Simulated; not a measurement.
**Single-point calculation, with input and output: WO (part 1 of 2)**

- system: WO (Pm-3m, 2 atoms in the cell)
- method: DFT PBE+U, scalar-relativistic, plane waves, PAW, Ueff = 6.2 eV on W d

The structure was built on a prototype by a generator; it need not be a known phase. The run did not end well. It belongs to a series of runs on one base structure; here: volume fm: 0.8 V/V0. Figures and captions count atoms from 1; the log counts them from 0 in places.

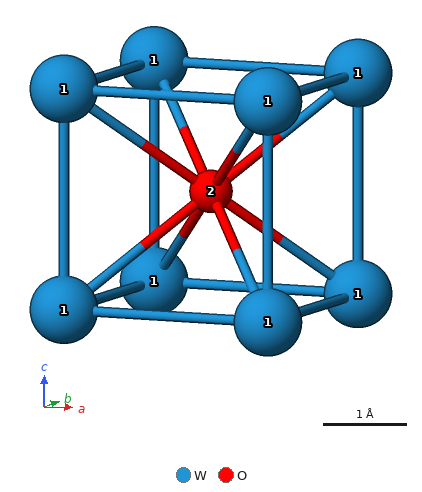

Figure 1. The structure as given in the input (ball-and-stick view of the cell of the calculation, seen slightly off an axis; atoms are numbered from 1 in the order of the input). An atom can appear more than once, as a periodic image. Near neighbours in the periodic cell (some may lie outside the picture): W has 8 O at 2.35 Å and 6 W at 2.72 Å; O has 8 W at 2.35 Å.

## The input
```yaml
crystal:
  lattice:
    - [2.7180204687, 0.0, 0.0]
    - [0.0, 2.7180204687, 0.0]
    - [0.0, 0.0, 2.7180204687]
  atoms:
    - { symbol: W, position: [0.0, 0.0, 0.0], spin: 2.5 }
    - { symbol: O, position: [0.5, 0.5, 0.5] }
basis:
  ecutwfc: 420
kpoints:
  mp_grid: { grid: [14, 14, 14] }
hamiltonian:
  xc: pbe
  hubbard: { sites: [{ species: W, l: d, u_eff: 6.2 }] }
scf:
  occupations: { method: gaussian, width: 0.1 }
output:
  forces: true
  stress: true
  eigenvalues: true
  populations: true
magnetization:
  spin_polarized: true
```

Machine: 1 thread of Intel Xeon (Granite Rapids), 32 GiB of memory available, shared host.

Command:
```bash
dft run input.yaml --threads 1 --pin off --max-ram 2560MiB --backend cpu --events-out ev --progress --plain --runs-dir out
```

## Log
```
W: projections on atomic orbitals take those of the free atom [Kr 4d10 4f14] 5s2 5p6 5d4 6s2, of charge +0.00 (hamiltonian.pseudopotentials.projection_atoms); the dataset's partial waves leave at most 6.5e-5 of an orbital's norm unspanned inside its sphere
O: projections on atomic orbitals take those of the free atom [He] 2s2 2p4, of charge +0.00 (hamiltonian.pseudopotentials.projection_atoms); the dataset's partial waves leave at most 1.9e-8 of an orbital's norm unspanned inside its sphere
Engine: dft, x86_64-unknown-linux-gnu
Pseudopotentials: kind: paw
Pseudopotential: W, paw, valence charge 14, recommended cutoff 420 eV (normal), W.paw
Pseudopotential: O, paw, valence charge 6, recommended cutoff 420 eV (normal), O.paw
Functional definition: PBE
  parameter kappa = 0.804
  parameter beta = 0.06672455060314922
  exchange = pbe_x(kappa = kappa, mu = beta*pi^2/3)
  correlation = pbe_c(beta = beta)
Crystal: 2 atoms, lattice volume = 20.080 Å³
Basis set: ecut = 420 eV, 389 PW (Γ), exchange–correlation on 40×40×40 points (8 copies of the dense FFT grid, shifted against one another)
Bands: 16, of which v1, the nominal top of the filled ones, is band 10 counted from 1 (9 counted from 0)
Symmetry: 48 space group operations
Space group: Pm-3m (ITA 221), of the structure as read, at distance tolerance 2.7e-5 Å
Magnetic group: BNS 221.92 (UNI 1594), of the structure as read, at distance tolerance 2.7e-5 Å
k-points: 120 of 2744
Non-local potential: W, projectors of the file, l = 0: 3, l = 1: 2, l = 2: 2, l = 3: 1
Non-local potential: O, projectors of the file, l = 0: 2, l = 1: 2, l = 2: 1
PAW form: soft (Blöchl's): semilocal exchange-correlation on the pseudo side does not see the compensation charge
PAW one-centre angular grid: W, 590 points (default); XC on 64 Gauss nodes
PAW one-centre angular grid: O, 110 points (default); XC on 64 Gauss nodes
Initial density: superposition of atomic densities (chi_scale 0.1, normalization cell, long waves kept (reshape's long-wave potential 0.00 eV rms))
Starting moments: Σ|m| = 2.5 μB on 1 of 2 sites
Initial wavefunctions: pseudopotential atomic-orbital guess
Functional: x = pbe(κ = 0.804, μ = 0.2195149727645171), c = pbe(β = 0.06672455060314922)
SCF iter   1: F=—  HF=-10941.026334 eV  |F-HF|=—  |Δ(HF+E_count)|=         —  Δρ=7.25e-2 (↑5.14e-2 ↓7.25e-2)  dr2=6.25e-1  dr2_m=5.54e-1  M=2.280 μB ∫|m|=2.382 μB  β_m=0.30  ethr=3.10e-3  ⟨swp⟩=5.0  Hψ=16853  notcnv=0
preconditioner: auto → none  [metal: Δε(μ)=0.004 eV  Ē_g=14.570 eV  σ=0.100 eV  W_gap=0.02  n_scr=6 (ndim 8)  ℏωp=28.7 eV  f_vac=0.000  D(μ)=0.89/eV (n_scr^D=6)  sad-step TF]
SCF iter   2: F=—  HF=-10941.428593 eV  |F-HF|=—  |Δ(HF+E_count)|=   4.02e-1  Δρ=5.40e-2 (↑3.72e-2 ↓5.40e-2)  dr2=2.42e-1  dr2_m=3.18e-1  M=2.164 μB ∫|m|=2.281 μB  β_m=0.30  ethr=3.10e-3  ⟨swp⟩=2.0  Hψ=6679  notcnv=0  defer=242
SCF iter   3: F=—  HF=-10941.689290 eV  |F-HF|=—  |Δ(HF+E_count)|=   2.61e-1  Δρ=3.70e-2 (↑3.14e-2 ↓3.70e-2)  dr2=3.52e-2  dr2_m=1.99e-1  M=2.046 μB ∫|m|=2.164 μB  β_m=0.30  ethr=1.21e-3  ⟨swp⟩=2.3  Hψ=5436  notcnv=0  defer=303
SCF iter   4: F=—  HF=-10941.878533 eV  |F-HF|=—  |Δ(HF+E_count)|=   1.89e-1  Δρ=2.63e-2 (↑2.63e-2 ↓2.58e-2)  dr2=6.50e-3  dr2_m=1.22e-1  M=1.951 μB ∫|m|=2.085 μB  β_m=0.30  ethr=1.76e-4  ⟨swp⟩=2.4  Hψ=6997  notcnv=0  defer=319
SCF iter   5: F=—  HF=-10942.002914 eV  |F-HF|=—  |Δ(HF+E_count)|=   1.24e-1  Δρ=2.08e-2 (↑2.08e-2 ↓1.94e-2)  dr2=2.66e-3  dr2_m=7.34e-2  M=1.888 μB ∫|m|=2.029 μB  β_m=0.30  ethr=3.25e-5  ⟨swp⟩=1.9  Hψ=5766  notcnv=0  defer=324
SCF iter   6: F=—  HF=-10942.084138 eV  |F-HF|=—  |Δ(HF+E_count)|=   8.12e-2  Δρ=1.50e-2 (↑1.50e-2 ↓1.48e-2)  dr2=2.73e-4  dr2_m=4.08e-2  M=1.858 μB ∫|m|=2.000 μB  β_m=0.30  ethr=1.33e-5  ⟨swp⟩=2.2  Hψ=6050  notcnv=0  defer=324
SCF iter   7: F=—  HF=-10942.136382 eV  |F-HF|=—  |Δ(HF+E_count)|=   5.22e-2  Δρ=1.23e-2 (↑1.23e-2 ↓1.23e-2)  dr2=1.32e-3  dr2_m=2.70e-2  M=1.801 μB ∫|m|=1.948 μB  β_m=0.30  ethr=1.37e-6  ⟨swp⟩=2.0  Hψ=6866  notcnv=0  defer=328
SCF iter   8: F=—  HF=-10942.175063 eV  |F-HF|=—  |Δ(HF+E_count)|=   3.87e-2  Δρ=1.03e-2 (↑1.03e-2 ↓1.01e-2)  dr2=1.98e-3  dr2_m=1.79e-2  M=1.759 μB ∫|m|=1.906 μB  β_m=0.30  ethr=1.37e-6  ⟨swp⟩=2.4  Hψ=5894  notcnv=0  defer=330
SCF iter   9: F=—  HF=-10942.203437 eV  |F-HF|=—  |Δ(HF+E_count)|=   2.84e-2  Δρ=8.61e-3 (↑8.61e-3 ↓8.32e-3)  dr2=1.37e-3  dr2_m=1.23e-2  M=1.721 μB ∫|m|=1.864 μB  β_m=0.30  ethr=1.37e-6  ⟨swp⟩=2.5  Hψ=5966  notcnv=0  defer=331
Mixer restart at iter 9: flushing history
spin-set hold released at iteration 9 (site moments contracting): the magnetisation degrees of freedom join the quasi-Newton model from the next iteration; the mixer history was flushed
SCF iter  10: F=—  HF=-10942.224788 eV  |F-HF|=—  |Δ(HF+E_count)|=   2.14e-2  Δρ=7.08e-3 (↑7.08e-3 ↓6.79e-3)  dr2=1.10e-3  dr2_m=7.98e-3  M=1.700 μB ∫|m|=1.834 μB  β_m=0.47  ethr=1.37e-6  ⟨swp⟩=2.2  Hψ=5769  notcnv=0  defer=335
SCF iter  11: F=—  HF=-10942.285175 eV  |F-HF|=—  |Δ(HF+E_count)|=   6.04e-2  Δρ=7.39e-3 (↑7.39e-3 ↓5.57e-3)  dr2=5.75e-3  dr2_m=5.41e-3  M=1.528 μB ∫|m|=1.642 μB  β_m=0.55  ethr=1.37e-6  ⟨swp⟩=2.3  Hψ=6432  notcnv=0  defer=335
SCF iter  12: F=—  HF=-10942.331479 eV  |F-HF|=—  |Δ(HF+E_count)|=   4.63e-2  Δρ=4.79e-3 (↑4.79e-3 ↓4.32e-3)  dr2=1.51e-3  dr2_m=2.71e-3  M=1.358 μB ∫|m|=1.470 μB  β_m=0.85  ethr=1.37e-6  ⟨swp⟩=2.4  Hψ=8058  notcnv=0  defer=339
SCF iter  13: F=—  HF=-10942.355940 eV  |F-HF|=—  |Δ(HF+E_count)|=   2.45e-2  Δρ=3.57e-3 (↑3.57e-3 ↓1.63e-3)  dr2=3.96e-3  dr2_m=5.54e-4  M=1.166 μB ∫|m|=1.240 μB  β_m=0.86  ethr=1.37e-6  ⟨swp⟩=2.6  Hψ=6985  notcnv=0  defer=346
SCF iter  14: F=—  HF=-10942.356764 eV  |F-HF|=—  |Δ(HF+E_count)|=   8.25e-4  Δρ=1.76e-3 (↑6.55e-4 ↓1.76e-3)  dr2=3.34e-4  dr2_m=2.39e-4  M=1.152 μB ∫|m|=1.218 μB  β_m=0.93  ethr=1.37e-6  ⟨swp⟩=2.4  Hψ=7083  notcnv=0  defer=356
SCF iter  15: F=—  HF=-10942.357795 eV  |F-HF|=—  |Δ(HF+E_count)|=   1.03e-3  Δρ=9.90e-4 (↑9.90e-4 ↓5.62e-4)  dr2=2.05e-4  dr2_m=6.05e-5  M=1.060 μB ∫|m|=1.121 μB  β_m=0.96  ethr=1.37e-6  ⟨swp⟩=2.1  Hψ=5784  notcnv=0  defer=357
SCF iter  16: F=—  HF=-10942.359105 eV  |F-HF|=—  |Δ(HF+E_count)|=   1.31e-3  Δρ=1.20e-3 (↑1.20e-3 ↓1.20e-3)  dr2=1.28e-4  dr2_m=2.26e-4  M=0.990 μB ∫|m|=1.051 μB  β_m=0.98  ethr=1.03e-6  ⟨swp⟩=2.0  Hψ=5399  notcnv=0  defer=357
SCF iter  17: F=—  HF=-10942.361431 eV  |F-HF|=—  |Δ(HF+E_count)|=   2.33e-3  Δρ=2.32e-3 (↑1.96e-3 ↓2.32e-3)  dr2=1.72e-4  dr2_m=7.60e-4  M=0.911 μB ∫|m|=0.980 μB  β_m=0.99  ethr=6.39e-7  ⟨swp⟩=2.5  Hψ=6169  notcnv=0  defer=362  recentre
SCF iter  18: F=—  HF=-10942.358231 eV  |F-HF|=—  |Δ(HF+E_count)|=   3.20e-3  Δρ=9.09e-4 (↑6.84e-4 ↓9.09e-4)  dr2=4.01e-5  dr2_m=1.02e-4  M=1.036 μB ∫|m|=1.090 μB  β_m=1.00  ethr=6.39e-7  ⟨swp⟩=2.0  Hψ=6644  notcnv=0  defer=351
SCF iter  19: F=—  HF=-10942.357863 eV  |F-HF|=—  |Δ(HF+E_count)|=   3.68e-4  Δρ=5.90e-4 (↑4.95e-4 ↓5.90e-4)  dr2=1.13e-5  dr2_m=4.84e-5  M=1.063 μB ∫|m|=1.115 μB  β_m=1.00  ethr=2.01e-7  ⟨swp⟩=2.2  Hψ=5666  notcnv=0  defer=353
SCF iter  20: F=—  HF=-10942.357552 eV  |F-HF|=—  |Δ(HF+E_count)|=   3.11e-4  Δρ=4.10e-4 (↑3.04e-4 ↓4.10e-4)  dr2=7.25e-6  dr2_m=2.04e-5  M=1.097 μB ∫|m|=1.147 μB  β_m=0.85  ethr=5.65e-8  ⟨swp⟩=2.1  Hψ=5902  notcnv=0  defer=353
SCF iter  21: F=—  HF=-10942.357641 eV  |F-HF|=—  |Δ(HF+E_count)|=   8.90e-5  Δρ=5.29e-4 (↑3.62e-4 ↓5.29e-4)  dr2=1.65e-5  dr2_m=3.08e-5  M=1.086 μB ∫|m|=1.136 μB  β_m=0.40  ethr=3.63e-8  ⟨swp⟩=2.6  Hψ=5924  notcnv=0  defer=353
SCF iter  22: F=—  HF=-10942.357486 eV  |F-HF|=—  |Δ(HF+E_count)|=   1.54e-4  Δρ=3.88e-4 (↑2.75e-4 ↓3.88e-4)  dr2=7.81e-6  dr2_m=1.73e-5  M=1.106 μB ∫|m|=1.156 μB  β_m=0.89  ethr=3.63e-8  ⟨swp⟩=2.1  Hψ=5829  notcnv=0  defer=353
SCF iter  23: F=—  HF=-10942.357510 eV  |F-HF|=—  |Δ(HF+E_count)|=   2.40e-5  Δρ=3.81e-4 (↑2.76e-4 ↓3.81e-4)  dr2=7.42e-6  dr2_m=1.70e-5  M=1.102 μB ∫|m|=1.153 μB  β_m=0.14  ethr=3.63e-8  ⟨swp⟩=1.1  Hψ=3672  notcnv=0  defer=354
SCF iter  24: F=—  HF=-10942.357599 eV  |F-HF|=—  |Δ(HF+E_count)|=   8.89e-5  Δρ=4.40e-4 (↑3.28e-4 ↓4.40e-4)  dr2=8.25e-6  dr2_m=2.35e-5  M=1.091 μB ∫|m|=1.141 μB  β_m=0.13  ethr=3.63e-8  ⟨swp⟩=2.4  Hψ=5596  notcnv=0  defer=354
SCF iter  25: F=—  HF=-10942.357427 eV  |F-HF|=—  |Δ(HF+E_count)|=   1.72e-4  Δρ=2.61e-4 (↑2.34e-4 ↓2.61e-4)  dr2=2.67e-6  dr2_m=1.03e-5  M=1.114 μB ∫|m|=1.165 μB  β_m=0.20  ethr=3.63e-8  ⟨swp⟩=2.1  Hψ=5945  notcnv=0  defer=354
SCF iter  26: F=—  HF=-10942.357098 eV  |F-HF|=—  |Δ(HF+E_count)|=   3.29e-4  Δρ=3.74e-4 (↑3.23e-4 ↓3.74e-4)  dr2=4.70e-6  dr2_m=1.98e-5  M=1.153 μB ∫|m|=1.205 μB  β_m=0.12  ethr=1.33e-8  ⟨swp⟩=3.0  Hψ=6703  notcnv=0  defer=354
SCF iter  27: F=—  HF=-10942.357257 eV  |F-HF|=—  |Δ(HF+E_count)|=   1.59e-4  Δρ=2.83e-4 (↑2.46e-4 ↓2.83e-4)  dr2=2.52e-6  dr2_m=1.15e-5  M=1.137 μB ∫|m|=1.189 μB  β_m=0.08  ethr=1.33e-8  ⟨swp⟩=2.3  Hψ=6323  notcnv=0  defer=355
SCF iter  28: F=—  HF=-10942.357466 eV  |F-HF|=—  |Δ(HF+E_count)|=   2.09e-4  Δρ=2.64e-4 (↑2.35e-4 ↓2.64e-4)  dr2=1.99e-6  dr2_m=1.04e-5  M=1.109 μB ∫|m|=1.160 μB  β_m=0.33  ethr=1.26e-8  ⟨swp⟩=2.6  Hψ=6586  notcnv=0  defer=355
SCF iter  29: F=—  HF=-10942.357255 eV  |F-HF|=—  |Δ(HF+E_count)|=   2.11e-4  Δρ=2.79e-4 (↑2.44e-4 ↓2.79e-4)  dr2=2.58e-6  dr2_m=1.12e-5  M=1.138 μB ∫|m|=1.189 μB  β_m=0.33  ethr=9.97e-9  ⟨swp⟩=2.8  Hψ=6587  notcnv=0  defer=354
SCF iter  30: F=—  HF=-10942.357236 eV  |F-HF|=—  |Δ(HF+E_count)|=   1.87e-5  Δρ=2.87e-4 (↑2.53e-4 ↓2.87e-4)  dr2=2.75e-6  dr2_m=1.20e-5  M=1.140 μB ∫|m|=1.191 μB  β_m=0.22  ethr=9.97e-9  ⟨swp⟩=1.4  Hψ=3965  notcnv=0  defer=355
SCF iter  31: F=—  HF=-10942.357162 eV  |F-HF|=—  |Δ(HF+E_count)|=   7.40e-5  Δρ=3.27e-4 (↑2.86e-4 ↓3.27e-4)  dr2=3.70e-6  dr2_m=1.54e-5  M=1.147 μB ∫|m|=1.199 μB  β_m=0.05  ethr=9.97e-9  ⟨swp⟩=2.1  Hψ=5679  notcnv=0  defer=355
SCF iter  32: F=—  HF=-10942.357233 eV  |F-HF|=—  |Δ(HF+E_count)|=   7.07e-5  Δρ=2.91e-4 (↑2.60e-4 ↓2.91e-4)  dr2=2.96e-6  dr2_m=1.25e-5  M=1.140 μB ∫|m|=1.192 μB  β_m=0.12  ethr=9.97e-9  ⟨swp⟩=2.1  Hψ=5698  notcnv=0  defer=355
SCF iter  33: F=—  HF=-10942.357351 eV  |F-HF|=—  |Δ(HF+E_count)|=   1.18e-4  Δρ=2.49e-4 (↑2.19e-4 ↓2.49e-4)  dr2=2.09e-6  dr2_m=9.00e-6  M=1.125 μB ∫|m|=1.177 μB  β_m=0.12  ethr=9.97e-9  ⟨swp⟩=2.3  Hψ=6198  notcnv=0  defer=355
SCF iter  34: F=—  HF=-10942.357389 eV  |F-HF|=—  |Δ(HF+E_count)|=   3.88e-5  Δρ=2.48e-4 (↑2.18e-4 ↓2.48e-4)  dr2=2.09e-6  dr2_m=8.96e-6  M=1.120 μB ∫|m|=1.171 μB  β_m=0.02  ethr=9.97e-9  ⟨swp⟩=2.5  Hψ=5909  notcnv=0  defer=355
SCF iter  35: F=—  HF=-10942.357478 eV  |F-HF|=—  |Δ(HF+E_count)|=   8.81e-5  Δρ=2.69e-4 (↑2.35e-4 ↓2.69e-4)  dr2=2.53e-6  dr2_m=1.04e-5  M=1.107 μB ∫|m|=1.159 μB  β_m=0.03  ethr=9.97e-9  ⟨swp⟩=2.1  Hψ=5902  notcnv=0  defer=355
SCF iter  36: F=—  HF=-10942.357312 eV  |F-HF|=—  |Δ(HF+E_count)|=   1.65e-4  Δρ=2.55e-4 (↑2.24e-4 ↓2.55e-4)  dr2=2.39e-6  dr2_m=9.39e-6  M=1.131 μB ∫|m|=1.182 μB  β_m=0.02  ethr=9.97e-9  ⟨swp⟩=2.7  Hψ=6408  notcnv=0  defer=355
SCF iter  37: F=—  HF=-10942.357486 eV  |F-HF|=—  |Δ(HF+E_count)|=   1.74e-4  Δρ=2.71e-4 (↑2.43e-4 ↓2.71e-4)  dr2=2.39e-6  dr2_m=1.09e-5  M=1.106 μB ∫|m|=1.157 μB  β_m=0.02  ethr=9.97e-9  ⟨swp⟩=2.7  Hψ=6519  notcnv=0  defer=357
SCF iter  38: F=—  HF=-10942.357266 eV  |F-HF|=—  |Δ(HF+E_count)|=   2.20e-4  Δρ=2.71e-4 (↑2.37e-4 ↓2.71e-4)  dr2=2.70e-6  dr2_m=1.05e-5  M=1.136 μB ∫|m|=1.188 μB  β_m=0.03  ethr=9.97e-9  ⟨swp⟩=2.8  Hψ=6682  notcnv=0  defer=357
SCF iter  39: F=—  HF=-10942.357182 eV  |F-HF|=—  |Δ(HF+E_count)|=   8.42e-5  Δρ=3.15e-4 (↑2.76e-4 ↓3.15e-4)  dr2=3.60e-6  dr2_m=1.43e-5  M=1.145 μB ∫|m|=1.197 μB  β_m=0.01  ethr=9.97e-9  ⟨swp⟩=2.0  Hψ=6145  notcnv=0  defer=357
SCF iter  40: F=—  HF=-10942.357307 eV  |F-HF|=—  |Δ(HF+E_count)|=   1.26e-4  Δρ=2.56e-4 (↑2.24e-4 ↓2.56e-4)  dr2=2.35e-6  dr2_m=9.48e-6  M=1.131 μB ∫|m|=1.183 μB  β_m=0.01  ethr=9.97e-9  ⟨swp⟩=2.3  Hψ=6082  notcnv=0  defer=357
SCF iter  41: F=—  HF=-10942.357224 eV  |F-HF|=—  |Δ(HF+E_count)|=   8.37e-5  Δρ=2.93e-4 (↑2.56e-4 ↓2.93e-4)  dr2=3.07e-6  dr2_m=1.23e-5  M=1.141 μB ∫|m|=1.193 μB  β_m=0.01  ethr=9.97e-9  ⟨swp⟩=2.1  Hψ=5955  notcnv=0  defer=356
SCF iter  42: F=—  HF=-10942.357344 eV  |F-HF|=—  |Δ(HF+E_count)|=   1.21e-4  Δρ=2.47e-4 (↑2.12e-4 ↓2.47e-4)  dr2=2.24e-6  dr2_m=8.63e-6  M=1.126 μB ∫|m|=1.178 μB  β_m=0.00  ethr=9.97e-9  ⟨swp⟩=2.4  Hψ=6132  notcnv=0  defer=357
SCF iter  43: F=—  HF=-10942.357241 eV  |F-HF|=—  |Δ(HF+E_count)|=   1.04e-4  Δρ=2.88e-4 (↑2.52e-4 ↓2.88e-4)  dr2=3.81e-6  dr2_m=1.18e-5  M=1.139 μB ∫|m|=1.191 μB  β_m=0.00  ethr=9.97e-9  ⟨swp⟩=2.2  Hψ=6115  notcnv=0  defer=357
SCF iter  44: F=—  HF=-10942.357414 eV  |F-HF|=—  |Δ(HF+E_count)|=   1.73e-4  Δρ=2.47e-4 (↑2.18e-4 ↓2.47e-4)  dr2=2.22e-6  dr2_m=8.84e-6  M=1.116 μB ∫|m|=1.168 μB  β_m=0.00  ethr=9.97e-9  ⟨swp⟩=2.7  Hψ=6384  notcnv=0  defer=357
SCF iter  45: F=—  HF=-10942.357636 eV  |F-HF|=—  |Δ(HF+E_count)|=   2.22e-4  Δρ=3.53e-4 (↑3.05e-4 ↓3.53e-4)  dr2=4.37e-6  dr2_m=1.79e-5  M=1.086 μB ∫|m|=1.138 μB  β_m=0.00  ethr=9.97e-9  ⟨swp⟩=2.7  Hψ=6587  notcnv=0  defer=357
SCF iter  46: F=—  HF=-10942.357194 eV  |F-HF|=—  |Δ(HF+E_count)|=   4.42e-4  Δρ=3.08e-4 (↑2.70e-4 ↓3.08e-4)  dr2=3.30e-6  dr2_m=1.36e-5  M=1.144 μB ∫|m|=1.196 μB  β_m=0.00  ethr=9.97e-9  ⟨swp⟩=3.6  Hψ=7982  notcnv=0  defer=356
SCF iter  47: F=—  HF=-10942.357228 eV  |F-HF|=—  |Δ(HF+E_count)|=   3.38e-5  Δρ=2.91e-4 (↑2.56e-4 ↓2.91e-4)  dr2=2.89e-6  dr2_m=1.22e-5  M=1.141 μB ∫|m|=1.192 μB  β_m=0.00  ethr=9.97e-9  ⟨swp⟩=2.3  Hψ=6051  notcnv=0  defer=356
SCF iter  48: F=—  HF=-10942.357232 eV  |F-HF|=—  |Δ(HF+E_count)|=   3.42e-6  Δρ=2.90e-4 (↑2.55e-4 ↓2.90e-4)  dr2=2.81e-6  dr2_m=1.21e-5  M=1.140 μB ∫|m|=1.192 μB  β_m=0.01  ethr=9.97e-9  ⟨swp⟩=1.0  Hψ=3449  notcnv=0  defer=356
SCF iter  49: F=—  HF=-10942.357235 eV  |F-HF|=—  |Δ(HF+E_count)|=   3.31e-6  Δρ=2.89e-4 (↑2.53e-4 ↓2.89e-4)  dr2=3.05e-6  dr2_m=1.19e-5  M=1.140 μB ∫|m|=1.191 μB  β_m=0.01  ethr=9.97e-9  ⟨swp⟩=1.0  Hψ=3449  notcnv=0  defer=356
SCF iter  50: F=—  HF=-10942.357260 eV  |F-HF|=—  |Δ(HF+E_count)|=   2.46e-5  Δρ=2.77e-4 (↑2.43e-4 ↓2.77e-4)  dr2=2.56e-6  dr2_m=1.11e-5  M=1.137 μB ∫|m|=1.189 μB  β_m=0.00  ethr=9.97e-9  ⟨swp⟩=2.0  Hψ=4420  notcnv=0  defer=356
SCF iter  51: F=—  HF=-10942.357596 eV  |F-HF|=—  |Δ(HF+E_count)|=         —  Δρ=8.85e-4 (↑8.73e-4 ↓8.85e-4)  dr2=2.53e-5  dr2_m=1.22e-4  M=1.117 μB ∫|m|=1.170 μB  β_m=0.01  ethr=9.97e-9  ⟨swp⟩=2.5  Hψ=5395  notcnv=0  defer=356
Mixer restart at iter 51: flushing history
SCF iter  52: F=—  HF=-10942.357594 eV  |F-HF|=—  |Δ(HF+E_count)|=   2.05e-6  Δρ=8.82e-4 (↑8.66e-4 ↓8.82e-4)  dr2=2.50e-5  dr2_m=1.20e-4  M=1.117 μB ∫|m|=1.170 μB  β_m=0.50  ethr=9.97e-9  ⟨swp⟩=1.0  Hψ=3840  notcnv=0  defer=356
SCF iter  53: F=—  HF=-10942.357643 eV  |F-HF|=—  |Δ(HF+E_count)|=   4.96e-5  Δρ=1.18e-3 (↑1.18e-3 ↓9.27e-4)  dr2=3.15e-4  dr2_m=1.09e-4  M=1.098 μB ∫|m|=1.151 μB  β_m=0.45  ethr=9.97e-9  ⟨swp⟩=3.1  Hψ=7481  notcnv=0  defer=362
Mixer restart at iter 53: flushing history
```
